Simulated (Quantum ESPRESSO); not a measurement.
# Energy and gap at +3 % biaxial strain: 1T-SnSSe, 1 layer

**Set-up.** Quantum ESPRESSO 7.5 driven by ASE, PBE, GBRV ultrasoft, ESM (bc1); atomic heights clamped; cell area 12.414 Å² at zero strain.

| strain (%) | energy (meV a cell) | gap on the mesh (eV) |
| --- | --- | --- |
| −3 | 74.86 | 0.903 |
| −1.5 | 17.83 | 0.935 |
| 0 | 0.00 | 0.959 |
| +1.5 | 16.71 | 0.975 |

To predict: What are energy and gap at +3 %, and how stiff is the sheet?

By hand: About zero, E'' = (17.83 + 16.71 − 2 × 0.00)/1.5² = 15.35 meV per %² and E' = (16.71 − 17.83)/3 = −0.37 meV per %. With E = A K ε², where K = (C11 + C22)/2 + C12 (C11 + C12 for a hexagonal sheet), K = 15.35 × 10/(2 × 12.414) × 16.02 = 99 N/m. The parabola gives E(+3 %) = 0.00 + 3 × (−0.37) + 4.5 × 15.35 = 68.0 meV. Continuing the last slope, the gap is 2 × 0.975 − 0.959 = 0.991 eV.

**The withheld run.** E = 63.8 meV and the gap 0.980 eV. The parabola misses by +4.2 meV, too high, since bonds soften under tension. The gap's line misses by +0.011 eV.

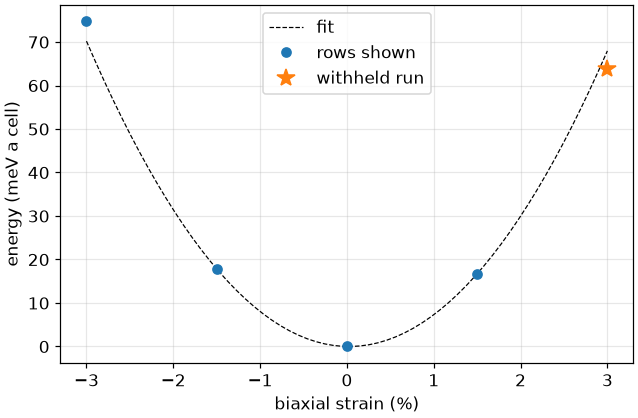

The rows shown, the fit and the withheld run.

Caveats: Clamped heights stiffen sheets with several planes. Semilocal gap, no spin-orbit coupling.

The run (Quantum ESPRESSO, whole script of 5 runs, PBE, SnSeS, k-mesh 12×12×1, cutoff 40 Ry) took 11 min on 2 MPI ranks of Arm Neoverse N1, shared host.
